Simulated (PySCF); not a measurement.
## A study: CHCuF₃, charge +1, SMILES `[Cu+].FC(F)F`

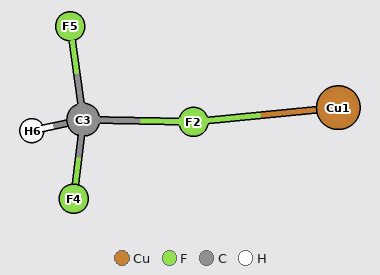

The molecule, with its atoms numbered as below. The pair's geometry is semi-empirical, so its contact may be too short or too long.

Cartesian coordinates (Å):

```
Cu1     -1.5722    0.0016    0.1032
F2       0.3269   -0.0202   -0.8481
C3       1.6346   -0.0079   -0.3182
F4       1.6887    1.0832    0.4130
F5       1.6982   -1.0610    0.4418
H6       2.3628   -0.0160   -1.1450
```

Part 1: Bonding charge

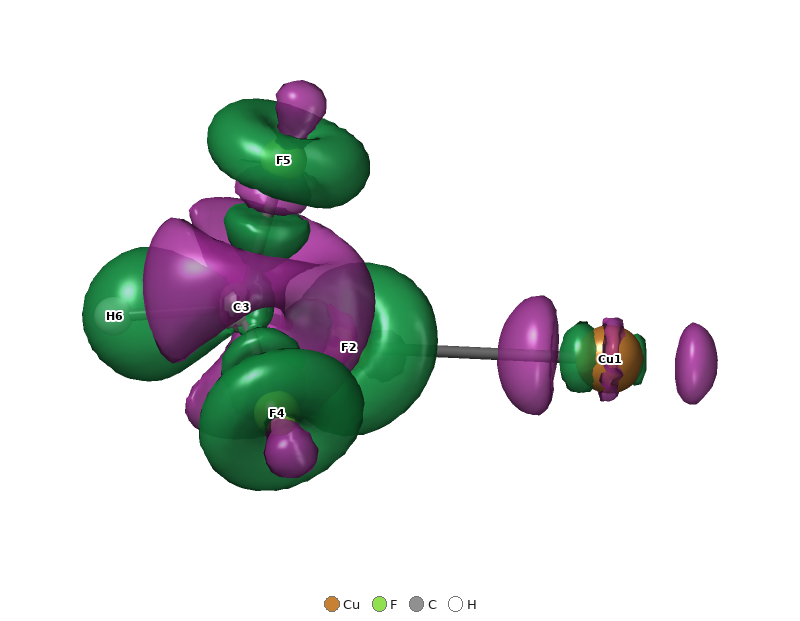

Deformation density (molecule less spherical, spin-averaged free atoms at the same positions), surfaces at ±0.09 e/Å³; green: gain, purple: loss.

Computed with PySCF, BP86/def2-SVPD, geometry: GFN2-xTB. This is a single-reference result, which may miss multireference character in this system.

**How much density has each bond gained at its critical point, relative to the free atoms?**

C3–H6: +0.84 e/Å³ at the bond critical point (bond length 1.10 Å). C3–F5: +0.20 e/Å³ at the bond critical point (bond length 1.30 Å). C3–F4: +0.18 e/Å³ at the bond critical point (bond length 1.31 Å). F2–C3: −0.03 e/Å³ at the bond critical point (bond length 1.41 Å); up to 0.6 Å beside the axis the gain reaches +0.19 e/Å³. Cu1–F2: −0.04 e/Å³ at the bond critical point (bond length 2.12 Å). In all, 1.0 electrons gather in the regions of gain relative to the promolecule of neutral atoms (the regions of loss give up this much and the cation's charge besides). A small or negative value marks a very polar bond, one between electron-rich atoms, whose free-atom densities already overlap strongly, a long bond to a heavier atom, or a closed-shell contact such as a hydrogen bond.

Part 2: Local ionisation energy

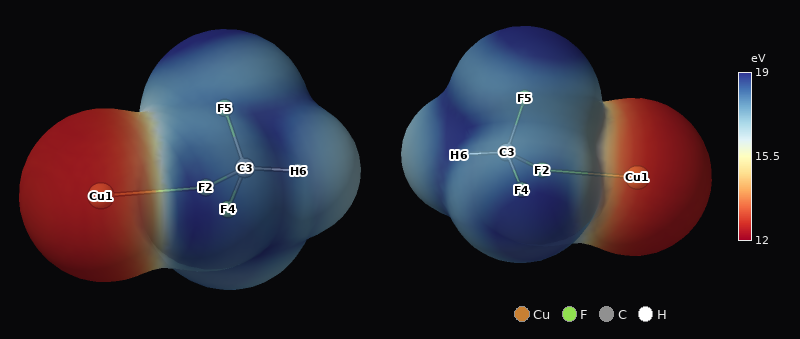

Average local ionisation energy on the surface of electron density 0.001 a.u. (back view left, front view right).

**Locate the minima of the map.**

The lowest value is 12.4 eV, 1.7 Å from Cu1, and at like points elsewhere. Further minima include 16.8 eV, 1.3 Å from H6; 17.3 eV, 1.7 Å from F4. For comparison, the highest occupied orbital lies at −12.1 eV.

**What volume does the surface enclose?**

About 74 Å³.

Part 3: Binding density

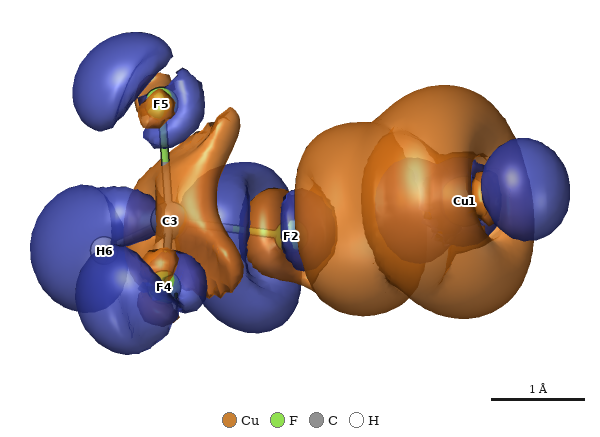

Density of the complex less the densities of the two fragments at the same geometry, ±0.01 e/Å³ (orange: gain, blue: loss). Fragment A: Cu(+1) (atom 1); fragment B: HCF3.

Computed with PySCF, BP86/def2-SVPD, geometry: GFN2-xTB.

**Which way does charge flow?**

Hirshfeld charges show 0.099 e passing from B to A. By Hirshfeld charges, electrons gather most on Cu1 (−0.099 e) and leave H6 most (+0.038 e); 0.30 e is displaced in all.

**What is the interaction energy, and which contacts carry it?**

The counterpoise-corrected interaction energy of the frozen fragments is −21.2 kcal/mol without dispersion correction and −22.9 kcal/mol with D3(BJ). D3 uses neutral-atom coefficients and tends to overbind metal cations. The pair geometry is semi-empirical, not a minimum at this level. Contacts: Cu1···F2, 2.12 Å, ρ = 0.045 a.u. The pose is a local one from a semi-empirical search, not shown to be the most stable.

The PySCF runs shown took 22 s and 48 s on 1 thread of Intel(R) Xeon(R) Platinum 8259CL CPU @ 2.50GHz (Skylake/Cascade Lake), with other jobs on the host.
